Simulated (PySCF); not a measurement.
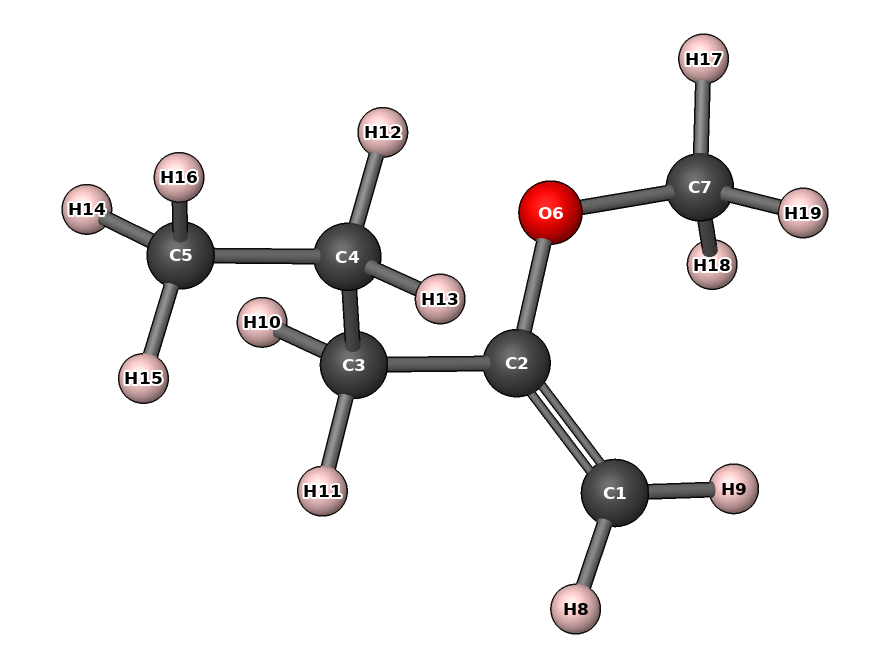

The questions are on Mulliken charges. The geometry was computed by an optimisation with PBE0-D3(BJ)/def2-SVP. No frequency run is at hand to confirm it as a minimum. Method: PBE0/pcSseg-1 in benzene (IEF-PCM) (PySCF 2.14.0).

Give the Mulliken charges atom by atom.

```json
{"atom": "C1", "value (e)": "−0.24"}
{"atom": "C2", "value (e)": "0.03"}
{"atom": "C3", "value (e)": "−0.16"}
{"atom": "C4", "value (e)": "−0.29"}
{"atom": "C5", "value (e)": "−0.28"}
{"atom": "O6", "value (e)": "−0.48"}
{"atom": "C7", "value (e)": "−0.05"}
{"atom": "H8", "value (e)": "0.12"}
{"atom": "H9", "value (e)": "0.12"}
{"atom": "H10", "value (e)": "0.13"}
{"atom": "H11", "value (e)": "0.13"}
{"atom": "H12", "value (e)": "0.13"}
{"atom": "H13", "value (e)": "0.12"}
{"atom": "H14", "value (e)": "0.11"}
{"atom": "H15", "value (e)": "0.11"}
{"atom": "H16", "value (e)": "0.12"}
{"atom": "H17", "value (e)": "0.13"}
{"atom": "H18", "value (e)": "0.11"}
{"atom": "H19", "value (e)": "0.11"}
```

Mulliken values depend strongly on the basis set and can even reverse the polarity of a bond.

Run time: the PBE0/pcSseg-1 NMR shielding run behind this (19 atoms in its input) took 60 s of wall time on one thread (processor not recorded).
